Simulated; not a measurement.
Molecular dynamics of CuSi16 (charge +1) (part 1 of 4)

System: CuSi16 (defect cell, 17 atoms in the cell, total charge +1).
Method: DFT PBEsol, scalar-relativistic, plane waves, PAW, PAW set soft_1, no spin polarisation.

It belongs to a series of runs on one base structure; here: dynamics from the start. Figures and captions count atoms from 1; the log counts them from 0 in places.

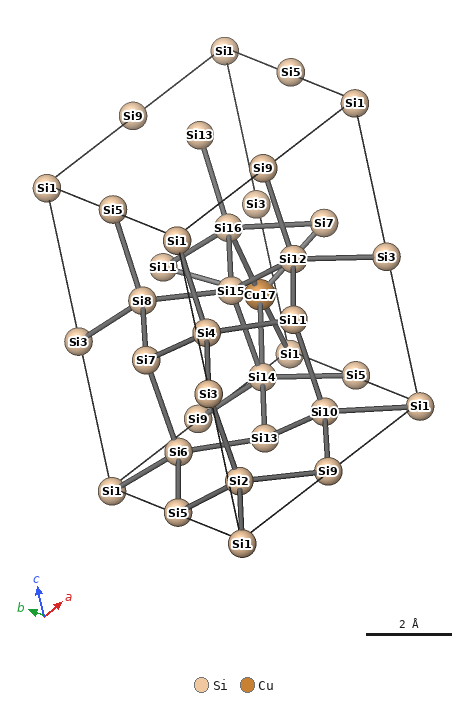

**Figure 1.** The input geometry (ball-and-stick view of the cell of the calculation, seen slightly off an axis; atoms are numbered from 1 in the order of the input). An atom can appear more than once, as a periodic image.

### Input
```yaml
accuracy: low
crystal:
  lattice:
    - [0.0, 5.43, 5.43]
    - [5.43, 0.0, 5.43]
    - [5.43, 5.43, 0.0]
  atoms:
    - { symbol: Si, position: [0.00519705, 0.00739931, -0.0159958] }
    - { symbol: Si, position: [0.12490077, 0.1272089, 0.11568525] }
    - { symbol: Si, position: [-0.01184973, -0.01070981, 0.4888806] }
    - { symbol: Si, position: [0.11273508, 0.11278826, 0.61292873] }
    - { symbol: Si, position: [0.01053104, 0.49988139, -0.00081361] }
    - { symbol: Si, position: [0.14404674, 0.61872469, 0.11813826] }
    - { symbol: Si, position: [0.00549448, 0.48383762, 0.50691109] }
    - { symbol: Si, position: [0.12486172, 0.61597204, 0.62654231] }
    - { symbol: Si, position: [0.49763647, 0.01120182, -0.00083921] }
    - { symbol: Si, position: [0.61707249, 0.14345289, 0.11895113] }
    - { symbol: Si, position: [0.48405779, 0.00702884, 0.50625061] }
    - { symbol: Si, position: [0.61519791, 0.12706077, 0.62643412] }
    - { symbol: Si, position: [0.51421932, 0.51373953, 0.01372057] }
    - { symbol: Si, position: [0.63730623, 0.6384219, 0.13817711] }
    - { symbol: Si, position: [0.49757324, 0.49979261, 0.51107274] }
    - { symbol: Si, position: [0.61693631, 0.61940734, 0.6435209] }
    - { symbol: Cu, position: [0.80609459, 0.80462991, 0.3050488] }
total_charge: 1
basis:
  ecutwfc: 420.0
kpoints:
  mp_grid: { grid: [2, 2, 2] }
hamiltonian:
  xc: pbesol
  pseudopotentials: { kind: paw, paw: { folder: soft_1 } }
scf:
  occupations: { method: fermi_dirac, width: 0.05 }
  lower_state_search: "off"
md:
  timestep: 2
  n_steps: 150
  ensemble: nvt_nose_hoover
  temperature: 600.0
  initial_velocities: maxwell_boltzmann
  seed: 209713
  nose_hoover: { tau: 200.0, chain_length: 1 }
```

Launched with:
```bash
dft run input.yaml --threads 1 --pin off --max-ram 3072MiB --backend cpu --events-out ev --progress --plain --runs-dir out
```

### The program's output
```
Warning: md: disabling space-group detection — thermal motion breaks the input geometry's symmetry, so no spatial operation reduces the k-mesh or symmetrises the density; time reversal is kept, so that k and −k are solved as one point where they differ and the mesh holds both, and exact exchange and, on two spinor components, a DFT+U term hold to it where the run has them: on two components no moment then forms, and a state that bears one, which a typed moment (crystal.atoms[].spin; refused beside efield: under a hybrid functional) reaches, can lie lower, under hf by electronvolts; crystal.symmetry.detect: false (a key that needs symmetry detection or time reversal refuses this as the deck is read) with time_reversal: false beside it drops time reversal too
Warning: [file] the record states the generating functional pbe (its physics header spells it `PBE`), which answers neither for hamiltonian.xc's functional nor for the pbesol family's — results may be inconsistent (PPs are generated against a specific XC)
Warning: [file] the record states the generating functional pbe (its physics header spells it `PBE`), which answers neither for hamiltonian.xc's functional nor for the pbesol family's — results may be inconsistent (PPs are generated against a specific XC)
Engine: dft, aarch64-unknown-linux-gnu
Pseudopotentials: kind: paw
Pseudopotential: Si, paw, valence charge 4, recommended cutoff 420 eV (normal), [file]
Pseudopotential: Cu, paw, valence charge 19, recommended cutoff 420 eV (normal), [file]
Functional definition: PBEsol
  exchange = pbesol_x
  correlation = pbesol_c
Crystal: 17 atoms, lattice volume = 320.206 Å³
Basis set: ecut = 420 eV, 6231 PW (Γ), exchange–correlation on 108×108×108 points (8 copies of the dense FFT grid, shifted against one another)
Bands: 58, of which v1, the nominal top of the filled ones, is band 41 counted from 1 (40 counted from 0)
Symmetry: 1 space group operations
k-points: 8
Non-local potential: Si, projectors of the file, l = 0: 2, l = 1: 2, l = 2: 1
Non-local potential: Cu, projectors of the file, l = 0: 3, l = 1: 2, l = 2: 3, l = 3: 1
PAW form: soft (Blöchl's): semilocal exchange-correlation on the pseudo side does not see the compensation charge
PAW frozen core: Si, regenerated for the run's functional, and the local potential with it (the file was generated under x = pbe(κ = 0.804, μ = 0.2195149727645171), c = pbe(β = 0.06672455060314922))
PAW frozen core: Cu, regenerated for the run's functional, and the local potential with it (the file was generated under x = pbe(κ = 0.804, μ = 0.2195149727645171), c = pbe(β = 0.06672455060314922))
PAW one-centre angular grid: Si, 110 points (default); XC on 64 Gauss nodes
PAW one-centre angular grid: Cu, 590 points (default); XC on 64 Gauss nodes
Initial density: superposition of atomic densities (chi_scale 0.1, normalization cell)
Initial wavefunctions: pseudopotential atomic-orbital guess
Functional: x = pbesol(κ = 0.804, μ = 0.12345679012345678), c = pbesol(β = 0.046)
SCF iter   1: F=—  HF=-16539.401228 eV  |F-HF|=—  |Δ(HF+E_count)|=         —  Δρ=4.97e-2  dr2=8.43e0  ethr=3.10e-3  ⟨swp⟩=10.8  Hψ=2780  notcnv=0  defer=13
preconditioner: auto → Kerker (q_TF=auto, 2.174 Å⁻¹)  [metal: Δε(μ)=0.160 eV  Ē_g=8.069 eV  σ=0.050 eV  W_gap=0.48  n_scr=58 (ndim 8)  ℏωp=17.9 eV  f_vac=0.000  D(μ)=3.21/eV (n_scr^D=14)]
SCF iter   2: F=—  HF=-16538.097437 eV  |F-HF|=—  |Δ(HF+E_count)|=    1.30e0  Δρ=3.27e-2  dr2=3.47e0  ethr=3.10e-3  ⟨swp⟩=2.9  Hψ=787  notcnv=0  defer=61
preconditioner: auto → Resta (q_TF=auto, 2.174 Å⁻¹)  ε∞=6.2  [insulator: Δε(μ)=0.232 eV  Ē_g=7.865 eV  σ=0.050 eV  W_gap=0.62  n_scr=58 (ndim 8)  ℏωp=17.9 eV  f_vac=0.000  D(μ)=3.43/eV (n_scr^D=14)  ε∞_Penn≈6.2]
SCF iter   3: F=—  HF=-16537.569839 eV  |F-HF|=—  |Δ(HF+E_count)|=   5.28e-1  Δρ=2.42e-2  dr2=1.18e0  ethr=3.10e-3  ⟨swp⟩=2.9  Hψ=942  notcnv=0  defer=67
SCF iter   4: F=—  HF=-16537.197879 eV  |F-HF|=—  |Δ(HF+E_count)|=   3.72e-1  Δρ=5.89e-3  dr2=8.85e-2  ethr=1.44e-3  ⟨swp⟩=2.2  Hψ=808  notcnv=0  defer=67
SCF iter   5: F=—  HF=-16537.196663 eV  |F-HF|=—  |Δ(HF+E_count)|=   1.22e-3  Δρ=9.14e-4  dr2=4.21e-3  ethr=1.08e-4  ⟨swp⟩=2.9  Hψ=638  notcnv=0  defer=55
SCF iter   6: F=—  HF=-16537.198917 eV  |F-HF|=—  |Δ(HF+E_count)|=   2.25e-3  Δρ=3.17e-4  dr2=3.04e-4  ethr=5.13e-6  ⟨swp⟩=2.5  Hψ=664  notcnv=0  defer=55
SCF iter   7: F=—  HF=-16537.198928 eV  |F-HF|=—  |Δ(HF+E_count)|=   1.17e-5  Δρ=4.55e-5  dr2=4.34e-6  ethr=3.71e-7  ⟨swp⟩=2.1  Hψ=629  notcnv=0  defer=55
SCF iter   8: F=—  HF=-16537.198893 eV  |F-HF|=—  |Δ(HF+E_count)|=   3.57e-5  Δρ=8.71e-6  dr2=2.27e-7  ethr=5.29e-9  ⟨swp⟩=2.0  Hψ=754  notcnv=0  defer=55
SCF iter   9: F=-16537.198893 eV  HF=-16537.198893 eV  |F-HF|=3.86e-9  |Δ(HF+E_count)|=   1.55e-7  Δρ=1.60e-6  dr2=1.18e-8  ethr=2.07e-11  ⟨swp⟩=3.0  Hψ=1852  notcnv=0
SCF 1 converged in 9 iterations: F = -16537.198893 eV  dr2 = 1.18e-8
  greatest PAW one-centre occupation: 1.000 electrons in one spin orbital (limit 2), on the Cu atom at site 16 (counted from 0), in its partial waves of l = 0
md step     0: t =     0.00 fs  T =   600.0 K  F+E_penalty+E_count = -16537.19889280 eV  E_kin = 1.240896 eV  conserved = -16535.95799681 eV  (9 SCF iters)
Initial density: handed on by an earlier stage of this run
Initial wavefunctions: those handed on with the density
iter 1 solved again at ethr=1.29e-5 eV; its pass at ethr=3.10e-3 eV (dr2=1.06e-2 eV) is discarded
SCF iter   1: F=—  HF=-16537.180324 eV  |F-HF|=—  |Δ(HF+E_count)|=         —  Δρ=1.48e-3  dr2=1.20e-2  ethr=1.29e-5  ⟨swp⟩=4.2  Hψ=2305  notcnv=0  defer=1
preconditioner: auto → Kerker (q_TF=auto, 2.174 Å⁻¹)  [metal: Δε(μ)=0.073 eV  Ē_g=7.776 eV  σ=0.050 eV  W_gap=0.34  n_scr=58 (ndim 8)  ℏωp=17.9 eV  f_vac=0.000  D(μ)=3.01/eV (n_scr^D=14)]
SCF iter   2: F=—  HF=-16537.178255 eV  |F-HF|=—  |Δ(HF+E_count)|=   2.07e-3  Δρ=8.39e-4  dr2=4.02e-3  ethr=1.29e-5  ⟨swp⟩=1.0  Hψ=473  notcnv=0  defer=1
SCF iter   3: F=—  HF=-16537.177400 eV  |F-HF|=—  |Δ(HF+E_count)|=   8.55e-4  Δρ=4.86e-4  dr2=4.70e-4  ethr=4.91e-6  ⟨swp⟩=2.4  Hψ=635  notcnv=0  defer=1
SCF iter   4: F=—  HF=-16537.177327 eV  |F-HF|=—  |Δ(HF+E_count)|=   7.35e-5  Δρ=1.51e-4  dr2=6.03e-5  ethr=5.73e-7  ⟨swp⟩=2.0  Hψ=779  notcnv=0  defer=1
SCF iter   5: F=—  HF=-16537.177328 eV  |F-HF|=—  |Δ(HF+E_count)|=   9.39e-7  Δρ=3.54e-5  dr2=7.69e-6  ethr=7.35e-8  ⟨swp⟩=2.0  Hψ=602  notcnv=0  defer=1
SCF iter   6: F=—  HF=-16537.177279 eV  |F-HF|=—  |Δ(HF+E_count)|=   4.84e-5  Δρ=8.18e-6  dr2=7.83e-7  ethr=9.38e-9  ⟨swp⟩=2.1  Hψ=677  notcnv=0  defer=1
SCF iter   7: F=—  HF=-16537.177279 eV  |F-HF|=—  |Δ(HF+E_count)|=   6.15e-8  Δρ=3.06e-6  dr2=5.44e-8  ethr=9.54e-10  ⟨swp⟩=2.8  Hψ=703  notcnv=0  defer=1
SCF iter   8: F=-16537.177279 eV  HF=-16537.177279 eV  |F-HF|=1.24e-8  |Δ(HF+E_count)|=  2.55e-11  Δρ=1.90e-6  dr2=1.19e-8  ethr=2.07e-11  ⟨swp⟩=4.1  Hψ=1437  notcnv=0
SCF 2 converged in 8 iterations: F = -16537.177279 eV  dr2 = 1.19e-8
md step     1: t =     2.00 fs  T =   589.6 K  F+E_penalty+E_count = -16537.17727910 eV  E_kin = 1.219313 eV  conserved = -16535.95796692 eV  (8 SCF iters)
[... from here on the SCF iterations and repeated set-up lines of each step are left out, up to the last step ...]
md step     2: t =     4.00 fs  T =   559.7 K  F+E_penalty+E_count = -16537.11530670 eV  E_kin = 1.157649 eV  conserved = -16535.95766338 eV  (8 SCF iters)
md step     3: t =     6.00 fs  T =   513.1 K  F+E_penalty+E_count = -16537.01831568 eV  E_kin = 1.061257 eV  conserved = -16535.95708531 eV  (8 SCF iters)
md step     4: t =     8.00 fs  T =   454.4 K  F+E_penalty+E_count = -16536.89595254 eV  E_kin = 0.939748 eV  conserved = -16535.95627868 eV  (7 SCF iters)
md step     5: t =    10.00 fs  T =   389.8 K  F+E_penalty+E_count = -16536.76136640 eV  E_kin = 0.806182 eV  conserved = -16535.95534298 eV  (4 SCF iters)
md step     6: t =    12.00 fs  T =   326.6 K  F+E_penalty+E_count = -16536.62961043 eV  E_kin = 0.675471 eV  conserved = -16535.95441994 eV  (3 SCF iters)
md step     7: t =    14.00 fs  T =   271.8 K  F+E_penalty+E_count = -16536.51542564 eV  E_kin = 0.562201 eV  conserved = -16535.95366336 eV  (3 SCF iters)
md step     8: t =    16.00 fs  T =   231.3 K  F+E_penalty+E_count = -16536.43085062 eV  E_kin = 0.478280 eV  conserved = -16535.95319926 eV  (3 SCF iters)
md step     9: t =    18.00 fs  T =   208.4 K  F+E_penalty+E_count = -16536.38327219 eV  E_kin = 0.431030 eV  conserved = -16535.95309179 eV  (4 SCF iters)
md step    10: t =    20.00 fs  T =   204.2 K  F+E_penalty+E_count = -16536.37445368 eV  E_kin = 0.422242 eV  conserved = -16535.95332500 eV  (6 SCF iters)
md step    11: t =    22.00 fs  T =   216.8 K  F+E_penalty+E_count = -16536.40076080 eV  E_kin = 0.448384 eV  conserved = -16535.95381746 eV  (4 SCF iters)
md step    12: t =    24.00 fs  T =   242.6 K  F+E_penalty+E_count = -16536.45439091 eV  E_kin = 0.501794 eV  conserved = -16535.95445509 eV  (4 SCF iters)
md step    13: t =    26.00 fs  T =   276.8 K  F+E_penalty+E_count = -16536.52512562 eV  E_kin = 0.572395 eV  conserved = -16535.95512468 eV  (3 SCF iters)
md step    14: t =    28.00 fs  T =   314.0 K  F+E_penalty+E_count = -16536.60210087 eV  E_kin = 0.649434 eV  conserved = -16535.95573552 eV  (3 SCF iters)
md step    15: t =    30.00 fs  T =   349.6 K  F+E_penalty+E_count = -16536.67526163 eV  E_kin = 0.722928 eV  conserved = -16535.95622578 eV  (4 SCF iters)
md step    16: t =    32.00 fs  T =   379.4 K  F+E_penalty+E_count = -16536.73638043 eV  E_kin = 0.784679 eV  conserved = -16535.95656094 eV  (4 SCF iters)
md step    17: t =    34.00 fs  T =   400.8 K  F+E_penalty+E_count = -16536.77965002 eV  E_kin = 0.828875 eV  conserved = -16535.95672937 eV  (4 SCF iters)
md step    18: t =    36.00 fs  T =   412.1 K  F+E_penalty+E_count = -16536.80189817 eV  E_kin = 0.852310 eV  conserved = -16535.95673904 eV  (3 SCF iters)
md step    19: t =    38.00 fs  T =   413.1 K  F+E_penalty+E_count = -16536.80247611 eV  E_kin = 0.854280 eV  conserved = -16535.95661491 eV  (3 SCF iters)
md step    20: t =    40.00 fs  T =   404.3 K  F+E_penalty+E_count = -16536.78288678 eV  E_kin = 0.836222 eV  conserved = -16535.95639309 eV  (8 SCF iters)
md step    21: t =    42.00 fs  T =   387.4 K  F+E_penalty+E_count = -16536.74624545 eV  E_kin = 0.801184 eV  conserved = -16535.95611079 eV  (3 SCF iters)
md step    22: t =    44.00 fs  T =   364.2 K  F+E_penalty+E_count = -16536.69667908 eV  E_kin = 0.753234 eV  conserved = -16535.95580501 eV  (3 SCF iters)
md step    23: t =    46.00 fs  T =   337.0 K  F+E_penalty+E_count = -16536.63876167 eV  E_kin = 0.696895 eV  conserved = -16535.95550541 eV  (3 SCF iters)
md step    24: t =    48.00 fs  T =   307.9 K  F+E_penalty+E_count = -16536.57705319 eV  E_kin = 0.636695 eV  conserved = -16535.95523042 eV  (5 SCF iters)
md step    25: t =    50.00 fs  T =   278.9 K  F+E_penalty+E_count = -16536.51576827 eV  E_kin = 0.576829 eV  conserved = -16535.95499370 eV  (4 SCF iters)
md step    26: t =    52.00 fs  T =   251.9 K  F+E_penalty+E_count = -16536.45855128 eV  E_kin = 0.520930 eV  conserved = -16535.95480397 eV  (4 SCF iters)
md step    27: t =    54.00 fs  T =   228.2 K  F+E_penalty+E_count = -16536.40832415 eV  E_kin = 0.471918 eV  conserved = -16535.95466647 eV  (4 SCF iters)
md step    28: t =    56.00 fs  T =   208.8 K  F+E_penalty+E_count = -16536.36719475 eV  E_kin = 0.431910 eV  conserved = -16535.95458277 eV  (2 SCF iters)
md step    29: t =    58.00 fs  T =   194.5 K  F+E_penalty+E_count = -16536.33642991 eV  E_kin = 0.402189 eV  conserved = -16535.95454993 eV  (3 SCF iters)
md step    30: t =    60.00 fs  T =   185.3 K  F+E_penalty+E_count = -16536.31649558 eV  E_kin = 0.383249 eV  conserved = -16535.95456152 eV  (7 SCF iters)
md step    31: t =    62.00 fs  T =   181.3 K  F+E_penalty+E_count = -16536.30715515 eV  E_kin = 0.374885 eV  conserved = -16535.95460799 eV  (3 SCF iters)
md step    32: t =    64.00 fs  T =   182.0 K  F+E_penalty+E_count = -16536.30760341 eV  E_kin = 0.376326 eV  conserved = -16535.95468142 eV  (4 SCF iters)
md step    33: t =    66.00 fs  T =   186.8 K  F+E_penalty+E_count = -16536.31660938 eV  E_kin = 0.386375 eV  conserved = -16535.95477476 eV  (3 SCF iters)
md step    34: t =    68.00 fs  T =   195.1 K  F+E_penalty+E_count = -16536.33264691 eV  E_kin = 0.403538 eV  conserved = -16535.95487998 eV  (3 SCF iters)
md step    35: t =    70.00 fs  T =   206.0 K  F+E_penalty+E_count = -16536.35401105 eV  E_kin = 0.426140 eV  conserved = -16535.95499080 eV  (4 SCF iters)
md step    36: t =    72.00 fs  T =   218.8 K  F+E_penalty+E_count = -16536.37893172 eV  E_kin = 0.452437 eV  conserved = -16535.95509966 eV  (3 SCF iters)
md step    37: t =    74.00 fs  T =   232.4 K  F+E_penalty+E_count = -16536.40569795 eV  E_kin = 0.480744 eV  conserved = -16535.95519697 eV  (3 SCF iters)
md step    38: t =    76.00 fs  T =   246.4 K  F+E_penalty+E_count = -16536.43279814 eV  E_kin = 0.509566 eV  conserved = -16535.95527285 eV  (3 SCF iters)
md step    39: t =    78.00 fs  T =   260.0 K  F+E_penalty+E_count = -16536.45906802 eV  E_kin = 0.537754 eV  conserved = -16535.95531855 eV  (3 SCF iters)
md step    40: t =    80.00 fs  T =   273.0 K  F+E_penalty+E_count = -16536.48381726 eV  E_kin = 0.564621 eV  conserved = -16535.95532958 eV  (8 SCF iters)
md step    41: t =    82.00 fs  T =   285.3 K  F+E_penalty+E_count = -16536.50688335 eV  E_kin = 0.590000 eV  conserved = -16535.95530981 eV  (3 SCF iters)
md step    42: t =    84.00 fs  T =   297.0 K  F+E_penalty+E_count = -16536.52855754 eV  E_kin = 0.614165 eV  conserved = -16535.95527385 eV  (4 SCF iters)
md step    43: t =    86.00 fs  T =   308.3 K  F+E_penalty+E_count = -16536.54936111 eV  E_kin = 0.637612 eV  conserved = -16535.95524508 eV  (3 SCF iters)
md step    44: t =    88.00 fs  T =   319.5 K  F+E_penalty+E_count = -16536.56970862 eV  E_kin = 0.660733 eV  conserved = -16535.95524687 eV  (4 SCF iters)
md step    45: t =    90.00 fs  T =   330.5 K  F+E_penalty+E_count = -16536.58954879 eV  E_kin = 0.683460 eV  conserved = -16535.95529635 eV  (4 SCF iters)
md step    46: t =    92.00 fs  T =   340.9 K  F+E_penalty+E_count = -16536.60810117 eV  E_kin = 0.705005 eV  conserved = -16535.95539882 eV  (4 SCF iters)
md step    47: t =    94.00 fs  T =   350.0 K  F+E_penalty+E_count = -16536.62379050 eV  E_kin = 0.723797 eV  conserved = -16535.95554260 eV  (4 SCF iters)
md step    48: t =    96.00 fs  T =   356.7 K  F+E_penalty+E_count = -16536.63443646 eV  E_kin = 0.737668 eV  conserved = -16535.95569950 eV  (3 SCF iters)
md step    49: t =    98.00 fs  T =   359.9 K  F+E_penalty+E_count = -16536.63768860 eV  E_kin = 0.744278 eV  conserved = -16535.95583040 eV  (3 SCF iters)
```

Time and hardware: the PBEsol dynamics run behind this (17 atoms in its input) took 10 min on one thread of Arm Neoverse V2, with a peak memory of 0.65 GiB. The host was shared, and the program was a development build.
